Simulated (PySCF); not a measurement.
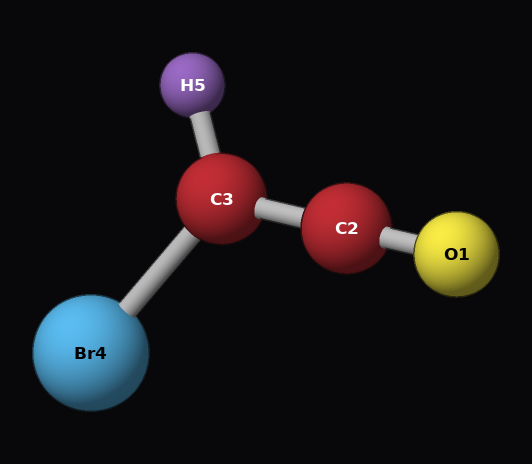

The questions are on Hirshfeld charges. Computed geometry: PBE0-D3(BJ)/def2-SVP optimisation. No frequency run is at hand to confirm it as a minimum. Properties computed with PBE0/pcSseg-1 in acetonitrile (IEF-PCM) (PySCF 2.14.0).

Question: Which atom carries the highest charge (most positive or least negative)?

Answer: C2 (0.20 e).

Question: And the lowest?

Answer: O1 (−0.14 e).

List the Hirshfeld charges.

```
atom  value (e)
  O1      −0.14
  C2       0.20
  C3      −0.13
 Br4      −0.01
  H5       0.08
```

Cost: the PBE0/pcSseg-1 NMR shielding run behind this (5 atoms in its input) needed 3.1 s on one thread of AMD EPYC 9R45, with a peak memory of 0.46 GiB. The host was shared, so the time is rough.
